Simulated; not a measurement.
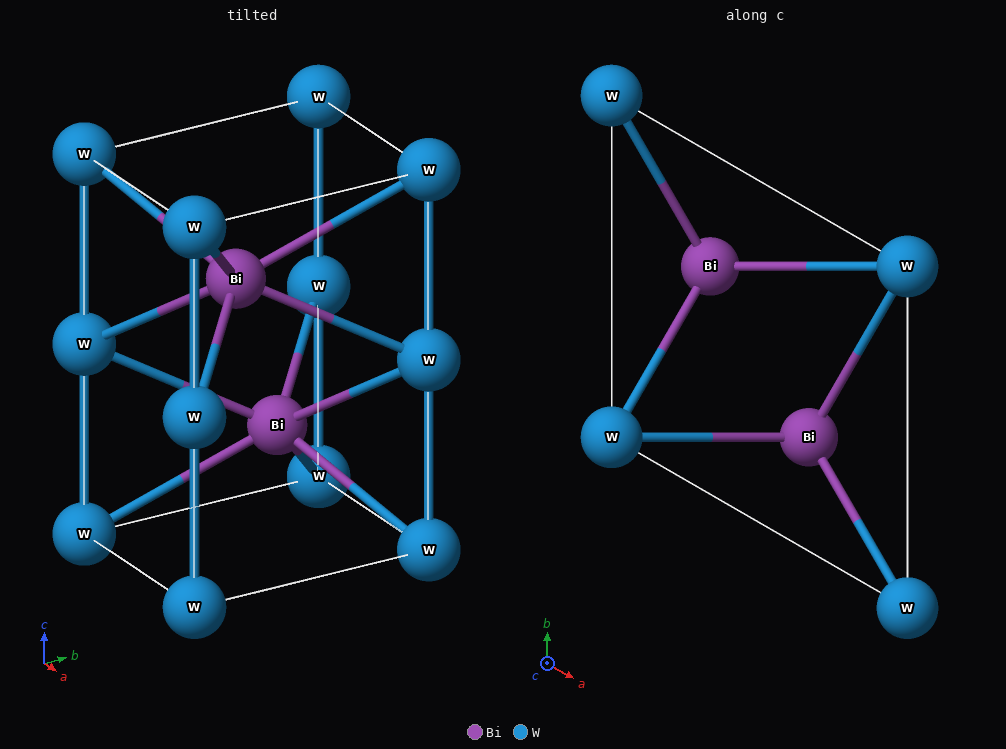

Shown here is a ball-and-stick view of the crystal, taken slightly off an axis and along the c axis. One conventional unit cell is outlined, and atoms on its boundary appear in each equivalent place. Cell: a = 4.64 Å, b = 4.64 Å, c = 5.13 Å, α = 90.00°, β = 90.00°, γ = 120.00°.

Provenance: a structure type filled with these elements by a generator (whether the compound takes this form wasn't checked). Earlier steps of the study may have refined or changed the cell and positions. The program was used for an electronic-structure calculation on it.

> Notes on the structure:

The structure is one of BiW. It belongs to space group P6_3/mmc (No. 194) and has a primitive hexagonal lattice. The arrangement is known as nickel arsenide (NiAs) type. With Z = 2, the cell contains 2 Bi, 2 W. The coordination shell of Bi holds six W at about 3.0 Å. W is coordinated by six Bi and two W in a distorted cubic arrangement (about 3.0 Å to Bi, 2.6 Å to W). The bonds build a three-dimensional framework.

Setup: DFT PBE, scalar-relativistic, plane waves, PAW; 420 eV cutoff, a 12×12×10 sampling of the Brillouin zone, Gaussian smearing of 0.1 eV, no spin polarisation.

> What is the band gap, if any?

A metal: bands cross the Fermi level.

> How charged are the atoms, by the Bader scheme?

Bi -0.15 e; W +0.15 e.

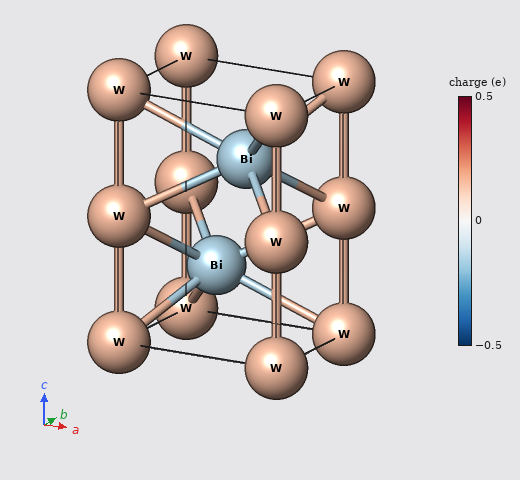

The atoms coloured by those charges. The run's cell of 4 atoms is drawn.

> Is this an equilibrium geometry for the method given?

Yes. All forces vanish to within 0.01 eV/Å. The pressure is 0.0 GPa, close to zero.

Time and hardware: the PBE single point behind this (4 atoms in its input) needed 89 s (wall time) on one thread of Arm Neoverse V1, with a peak memory of 0.68 GiB. Launch command: `dft run input.yaml --threads 1 --pin off --max-ram 2560MiB --backend cpu --events-out ev --progress --plain --runs-dir out`. The host was shared, and the program was a development build.
